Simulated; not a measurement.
## Bands, cutoff and cost in G0W0 for CF (chair monolayer)

Wanted: a G0W0 gap for CF (chair monolayer) that is converged in bands and cutoff, or an estimate of the limit.

Program: an electronic-structure code. Level of theory: G0W0 on PBE, plane waves, PAW; PAW set soft_1. Results are calculated unless marked as measured.

**1. The structure**

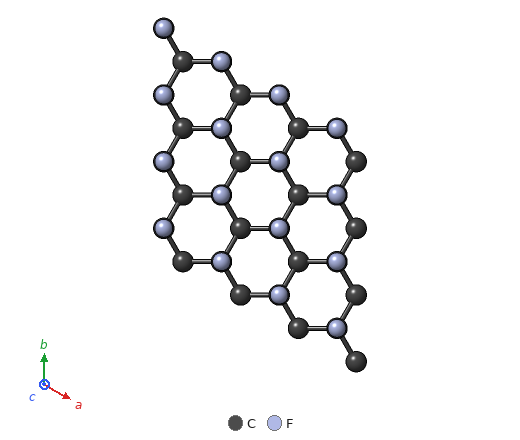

The cell as given, from above (carbon dark grey, fluorine light blue). 4×4×1 cells are drawn.

The cell holds 4 atoms: 2 C and 2 F. Its edges and angles: a = 2.599 Å, b = 2.599 Å, c = 29.700 Å, α = 90.0°, β = 90.0°, γ = 120.0°. Vacuum lies along c.

The structure was relaxed with PBE-D3(BJ). The runs that relaxed it are not among those shown. The Coulomb interaction is cut off across the vacuum.

**2. 64 empty bands, screening to 30 eV**

G0W0 replaces the xc potential by the self-energy, built once from these orbitals. Only a window of levels is corrected, while the sums run over the empty bands that the input names. This step takes PAW set soft_1 files.

File input.yaml:

```yaml
crystal:
  lattice:
    - [2.5986975847, 0.0, 0.0]
    - [-1.2993487923, 2.2505381251, 0.0]
    - [0.0, 0.0, 29.7]
  atoms:
    - { symbol: C, position: [0.3333333333, 0.6666666667, 0.5082782397] }
    - { symbol: C, position: [0.6666666667, 0.3333333333, 0.4917217603] }
    - { symbol: F, position: [0.3333333333, 0.6666666667, 0.554490504] }
    - { symbol: F, position: [0.6666666667, 0.3333333333, 0.445509496] }
  periodic: [true, true, false]
kpoints:
  mp_grid: { grid: [6, 6, 1] }
hamiltonian:
  xc: pbe
  pseudopotentials: { kind: paw, paw: { folder: soft_1 } }
scf:
  occupations: { method: fixed }
gw:
  n_empty_bands: 64
  ecut_chi: 30
  qp_bands: [v2, c2]
  qp_kpoints: band_edges
  screening: { model: contour_deformation }
```

Launch:

```console
$ dft run input.yaml --threads 8 --pin off --max-ram 17510MiB --backend cpu --events-out ev --progress --plain --runs-dir out
```

Numbers of over 12 decimals in the logs are rounded to 6 here.

What it wrote:

```text
Engine: dft, aarch64-unknown-linux-gnu
Pseudopotentials: kind: paw
Pseudopotential: C, paw, valence charge 4, recommended cutoff 420 eV (normal), soft_1/C.paw
Pseudopotential: F, paw, valence charge 7, recommended cutoff 420 eV (normal), soft_1/F.paw
Functional definition: PBE
  parameter kappa = 0.804
  parameter beta = 0.066725
  exchange = pbe_x(kappa = kappa, mu = beta*pi^2/3)
  correlation = pbe_c(beta = beta)
Crystal: 4 atoms, lattice volume = 173.699 Å³
Basis set: ecut = 420 eV, 3501 PW (Γ)
Bands: 15, of which v1, the nominal top of the filled ones, is band 11 counted from 1 (10 counted from 0)
Symmetry: 12 space group operations
Space group: P-3m1 (ITA 164), of the structure as read, at distance tolerance 5.6e-5 Å
k-points: 7 of 36
Non-local potential: C, projectors of the file, l = 0: 2, l = 1: 2, l = 2: 1
Non-local potential: F, projectors of the file, l = 0: 2, l = 1: 2, l = 2: 1
PAW form: soft (Blöchl's): semilocal exchange-correlation on the pseudo side does not see the compensation charge
PAW one-centre angular grid: C, 110 points (default); XC on 64 Gauss nodes
PAW one-centre angular grid: F, 110 points (default); XC on 64 Gauss nodes
Initial density: superposition of atomic densities (neutral atoms: chi_scale 0, normalization atom)
Initial wavefunctions: pseudopotential atomic-orbital guess
Functional: x = pbe(κ = 0.804, μ = 0.219515), c = pbe(β = 0.066725)
SCF iter   1: F=—  HF=-2117.071113 eV  |F-HF|=—  |Δ(HF+E_count)|=         —  Δρ=5.71e-2  dr2=2.58e0  ethr=3.10e-3  ⟨swp⟩=6.1  Hψ=633  notcnv=0  defer=12
preconditioner: auto → Resta (q_TF=auto, 1.933 Å⁻¹)  ε∞=1.5  [insulator: Δε(μ)=3.716 eV  Ē_g=18.758 eV  n_scr=18 (ndim 8)  ℏωp=13.2 eV  f_vac=0.794  ε∞_Penn≈1.5  vacuum switching on, ρ_ref=2.6e-2 e/Å³]
SCF iter   2: F=—  HF=-2116.415214 eV  |F-HF|=—  |Δ(HF+E_count)|=   6.56e-1  Δρ=2.68e-2  dr2=4.79e-1  ethr=3.10e-3  ⟨swp⟩=3.0  Hψ=284  notcnv=0  defer=11
SCF iter   3: F=—  HF=-2116.331457 eV  |F-HF|=—  |Δ(HF+E_count)|=   8.38e-2  Δρ=1.11e-2  dr2=1.20e-1  ethr=2.18e-3  ⟨swp⟩=3.6  Hψ=276  notcnv=0  defer=11
SCF iter   4: F=—  HF=-2116.312542 eV  |F-HF|=—  |Δ(HF+E_count)|=   1.89e-2  Δρ=1.48e-3  dr2=1.39e-3  ethr=5.45e-4  ⟨swp⟩=3.4  Hψ=253  notcnv=0  defer=13
SCF iter   5: F=—  HF=-2116.312919 eV  |F-HF|=—  |Δ(HF+E_count)|=   3.78e-4  Δρ=1.92e-4  dr2=2.38e-5  ethr=6.31e-6  ⟨swp⟩=3.7  Hψ=278  notcnv=0  defer=14
SCF iter   6: F=—  HF=-2116.312934 eV  |F-HF|=—  |Δ(HF+E_count)|=   1.46e-5  Δρ=4.40e-5  dr2=1.17e-6  ethr=1.08e-7  ⟨swp⟩=3.1  Hψ=239  notcnv=0  defer=14
SCF iter   7: F=-2116.312936 eV  HF=-2116.312936 eV  |F-HF|=3.92e-9  |Δ(HF+E_count)|=   2.34e-6  Δρ=6.84e-6  dr2=2.75e-8  ethr=4.55e-10  ⟨swp⟩=12.7  Hψ=655  notcnv=0
SCF 1 converged in 7 iterations: F = -2116.312936 eV  dr2 = 2.75e-8
  greatest PAW one-centre occupation: 0.933 electrons in one spin orbital (limit 2), on the F atom at site 3 (counted from 0), in its partial waves of l = 0
NSCF: frozen V_eff on 7 k-points
G₀W₀ screening: q 1/7
[... further progress lines ...]
SCF converged after 7 iterations
Free energy (F): -2116.312936 eV
Harris-Foulkes:  -2116.312936 eV  (|F-HF|=3.92e-9)
Internal energy: -2116.312936 eV  (E = F + TS)
E sigma→0 (E₀):  -2116.312936 eV
Fermi energy:    -7.707111 eV
--- Per-component energies (eV) ---
  E_band       = -382.238944
  E_kinetic    = 569.014702
  E_local      = -45175.411217  (includes V_loc(G=0)·N_el)
  E_nonlocal   = 219.997021
  E_hartree    = 22237.920814
  E_xc         = -246.572964
  E_vxc        = -311.638761  (∫ρ·V_xc dr)
  E_paw        = -608.972742  (= ΣΔE_a)
  E_vpaw       = -160.055606  (= ΣTr[D̂ρ^β])
  E_aug_tail   = 0.001447  (compensation charges beyond the density's cutoff)
  E_ewald      = 20887.710003
  E_smearing   = -0.000000  (= −TS)
  E_closure    = 0.000000  (closes the sum)
  Σ components = -2116.312936   (vs F -2116.312936, Δ=0.00e0)
--- Band table (eV; the first three rows and the last of 7) ---
  k-point 0: bands = [... 7 lower, -10.8002, -10.8002, -7.7071, -7.7071, -4.5089, -0.3087, -0.3087, -0.2999]
  k-point 1: bands = [... 7 lower, -11.2467, -10.9037, -9.1421, -8.2365, -3.4523, -0.1689 (-0.1689°), 0.5011, 0.7311]
  k-point 2: bands = [... 7 lower, -11.9867, -11.1428, -11.0367, -8.8948, -2.5290, 0.4441, 2.1104, 3.0693]
  k-point 6: bands = [... 7 lower, -12.7338, -11.3669, -11.3669, -10.7024, 1.2174, 1.2174, 3.2688, 4.7885]
  ° read free of the cell's end (the report's vacuum.weakly_bound_levels)
--- G₀W₀: contour deformation, 5 samples at zero and on the imaginary axis and 2 off it, 36 q-points, 64 empty bands' worth ---
  eigenvalues of the whole cell's RPA ε∞ on this k-mesh (on a slab, of 1 + 4πα/V) = 1.1148, 1.4257, 1.4257; static W/v taken at q = 0 is 0.784189
  gw.qp_kpoints: band_edges: 5 of 7 stored k-points solved, in 1 pass; an edge of the gap read off the rows below is read off those points alone
    valence top: of the k-points left out ik 4 came nearest to being solved in a further pass, in band 11 (counted from 1, as in the quasiparticle table): it holds the edge there only if its correction is more favourable than any solved in that band by at least 1.517 eV; those differ by 1.379 eV
    conduction bottom: of the k-points left out ik 4 came nearest to being solved in a further pass, in band 12 (counted from 1, as in the quasiparticle table): it holds the edge there only if its correction is more favourable than any solved in that band by at least 2.457 eV; those differ by 1.050 eV
  `?` marks the rows in doubt; gw_qp.tsv's column doubts and the gw_qp event give each row's grounds
    ik  band        ε_KS         Σx   Σc(E_QP)       V_xc       Z   E_QP_lin       E_QP  E_QP is
     0    10     -7.7071   -25.6740     3.0828   -21.1414  0.8489    -9.1758    -9.1569  root
     0    11     -7.7071   -25.6740     3.0828   -21.1414  0.8489    -9.1758    -9.1569  root
     0    12     -4.5089   -11.0263    -3.1649   -16.6712  0.8611    -1.9641    -2.0288  root
     0    13     -0.3087   -10.2870    -3.6037   -16.8990  0.8488     2.8867     2.6996  root ?
     1    10     -9.1421   -27.9088     3.7635   -21.9846  0.8385   -11.3619   -11.3029  root
     1    11     -8.2365   -26.9772     3.4016   -21.7769  0.8450   -10.0682   -10.0352  root
     1    12     -3.4523   -11.3719    -3.2889   -17.2870  0.8571    -0.7361    -0.8261  root
     1    13     -0.1689    -8.7722    -3.2774   -14.6936  0.8598     2.5632     2.4751  root
     2    10    -11.0367   -29.4110     4.6201   -22.0145  0.8229   -13.9643   -13.8130  root ?
     2    11     -8.8948   -28.6171     3.8543   -22.5399  0.8397   -11.1798   -11.1176  root
     2    12     -2.5290   -10.2855    -3.4931   -16.4263  0.8543     0.2135     0.1187  root
     2    13      0.4441   -11.4309    -3.9814   -18.2938  0.8450     3.4813     3.3256  root ?
     3    10    -11.2662   -32.5530     5.1001   -24.0925  0.8169   -14.7012   -14.6267  root ?
     3    11     -9.1338   -29.1138     4.0107   -22.7462  0.8378   -11.5650   -11.4906  root
     3    12     -2.2556    -8.8404    -3.5785   -14.9667  0.8557     0.3748     0.2921  root
     3    13      1.0468   -12.7294    -4.2105   -20.2733  0.8356     4.4251     4.3802  root ?
     6    10    -11.3669   -30.6698     4.8652   -22.8755  0.8207   -14.4903   -14.2961  root ?
     6    11    -10.7024   -29.6880     4.6163   -22.2427  0.8251   -13.6918   -13.5314  root ?
     6    12      1.2174   -11.9109    -4.3833   -19.8245  0.8300     4.8050     4.7478  root
     6    13      1.2174   -11.9109    -4.3833   -19.8245  0.8300     4.8050     4.7478  root
```

The job ended after 2.9 s (8 threads of Arm Neoverse V1, shared host; peak memory 0.5 GiB).

Numbers from this step:

```yaml
bands_summed: 75
plane_waves_in_the_screening_matrix: 45
q_points_in_the_mesh: 36
g0w0_gap_on_the_mesh: 7.128 eV
k_of_the_valence_top: 0, 0, 0
k_of_the_conduction_bottom: 0, 0, 0
starting_gap_on_the_mesh: 3.198 eV
z_at_the_valence_top: 0.8489
z_at_the_conduction_bottom: 0.8611
least_direct_g0w0_gap_on_the_computed_points: 7.128 eV
```

The gap on the mesh goes from 3.20 eV to 7.13 eV, a correction of +3.93 eV. Between the two edge states, bare exchange in place of the xc potential would open the gap by 10.18 eV, and correlation takes back 6.25 eV.

**3. 160 empty bands, screening to 55 eV**

Another rung: the empty bands reach about as high as the screening cutoff, so the two stay in balance.

Edit input.yaml of step 2 so:

```diff
@@ -18,5 +18,6 @@
   occupations: { method: fixed }
+  convergence: { dr2_threshold: 1.0e-10 }
 gw:
-  n_empty_bands: 64
-  ecut_chi: 30
+  n_empty_bands: 160
+  ecut_chi: 55.0
   qp_bands: [v2, c2]
```

What it wrote:

```text
[...]
Crystal: 4 atoms, lattice volume = 173.699 Å³
Basis set: ecut = 420 eV, 3501 PW (Γ)
Bands: 15, of which v1, the nominal top of the filled ones, is band 11 counted from 1 (10 counted from 0)
[... 1 set-up line as in the run before ...]
[...]
k-points: 7 of 36
[...]
SCF iter   1: F=—  HF=-2117.071113 eV  |F-HF|=—  |Δ(HF+E_count)|=         —  Δρ=5.71e-2  dr2=2.58e0  ethr=3.10e-3  ⟨swp⟩=6.1  Hψ=633  notcnv=0  defer=12
[...]
SCF iter   9: F=-2116.312936 eV  HF=-2116.312936 eV  |F-HF|=2.96e-11  |Δ(HF+E_count)|=  9.73e-11  Δρ=9.00e-8  dr2=8.08e-12  ethr=1.00e-12  ⟨swp⟩=12.1  Hψ=607  notcnv=0
SCF 1 converged in 9 iterations: F = -2116.312936 eV  dr2 = 8.08e-12
[...]
NSCF: frozen V_eff on 7 k-points
G₀W₀ screening: q 1/7
[... further progress lines ...]
SCF converged after 9 iterations
Free energy (F): -2116.312936 eV
[...]
Internal energy: -2116.312936 eV  (E = F + TS)
E sigma→0 (E₀):  -2116.312936 eV
Fermi energy:    -7.707469 eV
[...]
--- Band table (eV; the first three rows and the last of 7) ---
  k-point 0: bands = [... 7 lower, -10.8004, -10.8004, -7.7075, -7.7075, -4.5092, -0.3091, -0.3091, -0.3000]
  k-point 1: bands = [... 7 lower, -11.2470, -10.9040, -9.1425, -8.2369, -3.4526, -0.1692 (-0.1692°), 0.5011, 0.7310]
  k-point 2: bands = [... 7 lower, -11.9870, -11.1431, -11.0370, -8.8951, -2.5293, 0.4438, 2.1102, 3.0692]
  k-point 6: bands = [... 7 lower, -12.7341, -11.3672, -11.3672, -10.7027, 1.2171, 1.2171, 3.2686, 4.7881]
  ° read free of the cell's end (the report's vacuum.weakly_bound_levels)
[...]
0    10     -7.7075   -25.6742     3.2109   -21.1415  0.8336    -9.0445    -9.0292  root
     0    11     -7.7075   -25.6742     3.2109   -21.1415  0.8336    -9.0445    -9.0292  root
     0    12     -4.5092   -11.0264    -3.4231   -16.6714  0.8530    -2.2388    -2.2873  root
     0    13     -0.3091   -10.2870    -4.0016   -16.8991  0.8381     2.3934     2.3013  root
     1    10     -9.1425   -27.9090     4.0808   -21.9847  0.8226   -11.0252   -10.9859  root
     1    11     -8.2369   -26.9774     3.6375   -21.7770  0.8292    -9.8238    -9.7998  root
     1    12     -3.4526   -11.3719    -3.5559   -17.2871  0.8482    -1.0306    -1.0933  root
     1    13     -0.1692    -8.7730    -3.6450   -14.6949  0.8523     2.1657     2.1076  root
[...]
2    13      0.4438   -11.4311    -4.2869   -18.2940  0.8351     3.1162     3.0199  root
     3    10    -11.2665   -32.5531     5.8549   -24.0925  0.7989   -13.9962   -13.8721  root ?
     3    11     -9.1341   -29.1139     4.4019   -22.7463  0.8211   -11.1457   -11.0998  root
     3    12     -2.2560    -8.8405    -3.9568   -14.9667  0.8470    -0.0357    -0.0865  root
     3    13      1.0464   -12.7295    -4.6999   -20.2734  0.8246     4.0390     3.8904  root ?
     6    10    -11.3672   -30.6699     5.3365   -22.8755  0.8047   -13.9286   -13.8251  root ?
     6    11    -10.7027   -29.6881     5.0543   -22.2427  0.8092   -13.1842   -13.0938  root
     6    12      1.2171   -11.9109    -4.9729   -19.8245  0.8191     4.3460     4.1578  root ?
     6    13      1.2171   -11.9109    -4.9729   -19.8245  0.8191     4.3460     4.1578  root ?
```

It took 6.5 s on 8 threads; peak memory 0.93 GiB.

Numbers from this step:

```
bands summed                                 : 171
plane waves in the screening matrix          : 185
q-points in the mesh                         : 36
G0W0 gap on the mesh                         : 6.742 eV
k of the valence top                         : 0, 0, 0
k of the conduction bottom                   : 0, 0, 0
starting gap on the mesh                     : 3.198 eV
Z at the valence top                         : 0.8336
Z at the conduction bottom                   : 0.8530
least direct G0W0 gap on the computed points : 6.742 eV
```

Against the run with 6×6×1 mesh, 64 empty bands, screening to 30 eV, PAW set soft_1 files, the gap moves by −0.39 eV.

**4. Convergence and cost**

Times are wall times on 8 threads of Arm Neoverse V1, shared host, good to a factor of about two.

```tsv
mesh	files	frequency	bands summed	cutoff (eV)	start (eV)	G0W0 (eV)	time	host memory (GiB)
6×6×1	PAW set soft_1	contour deformation	75	30	3.198	7.128	2.9 s	0.50
6×6×1	PAW set soft_1	contour deformation	171	55	3.198	6.742	6.5 s	0.93
```

The parts of the quasiparticle energy at the two band edges (eV; QP = start + Σx + Σc − Vxc):

```tsv
run	edge	start	Σx	Σc	Vxc	Z	QP
75 bands	valence top	-7.71	-25.67	3.08	-21.14	0.85	-9.16
75 bands	conduction bottom	-4.51	-11.03	-3.16	-16.67	0.86	-2.03
171 bands	valence top	-7.71	-25.67	3.21	-21.14	0.83	-9.03
171 bands	conduction bottom	-4.51	-11.03	-3.42	-16.67	0.85	-2.29
```

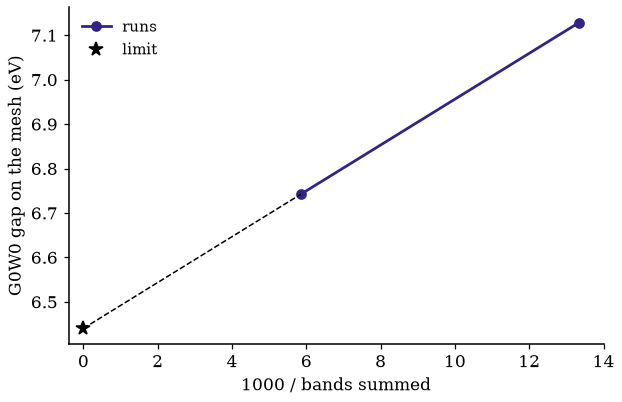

The gap against one over the number of bands; the dashed line carries the two highest rungs to the limit.

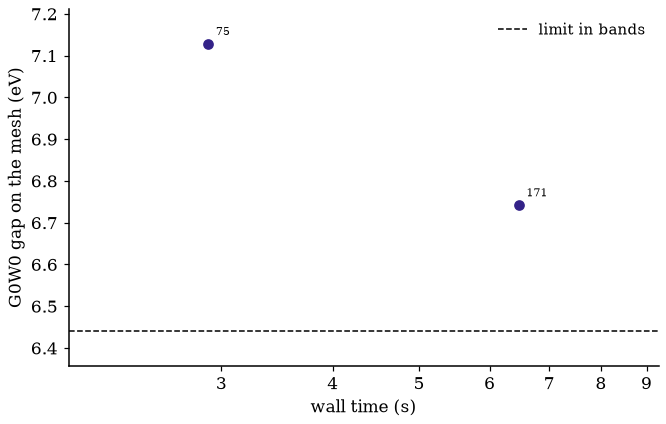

Result against wall time.

**5. Summary of results**

```
75 bands, 30 eV                     : 7.128 eV
171 bands, 55 eV                    : 6.742 eV
estimated limit in bands and cutoff : 6.44 eV
mesh and start                      : 6×6×1, PBE
```

**Reading.** A line in one over the bands through the two rungs gives 6.44 eV, −0.30 eV from the top rung; with two points alone it is an unchecked estimate. The rungs stand 0.69 eV (75 bands) and 0.30 eV (171 bands) from it. From 75 to 171 bands the gap moves by −0.39 eV while the time grows 2.2-fold. Σc changes by +0.13 eV at the valence top and −0.26 eV at the conduction bottom, so the conduction edge carries most of the change. The mesh in the plane is coarse for a sheet; gap and any exciton binding can still move on denser ones.

[Paths, hosts, dates, memory and timing lines, banners, echoed tables and standing remarks are left out of the program output.]

[Logs are printed without paths, hosts, clocks, repeated set-up lines and the standing remarks that a program may print on its own settings, such as how far it seeks lower states.]

[Runs of the session that timed out or met a known fault of the program may be left out.]

[Cells called generated may have been cut or substituted from an entry of the Crystallography Open Database or the Materials Project.]

[Hosts, paths, dates, database ids (printed as entryN), source tags and the programs' standing remarks are cut or masked in the printed files.]
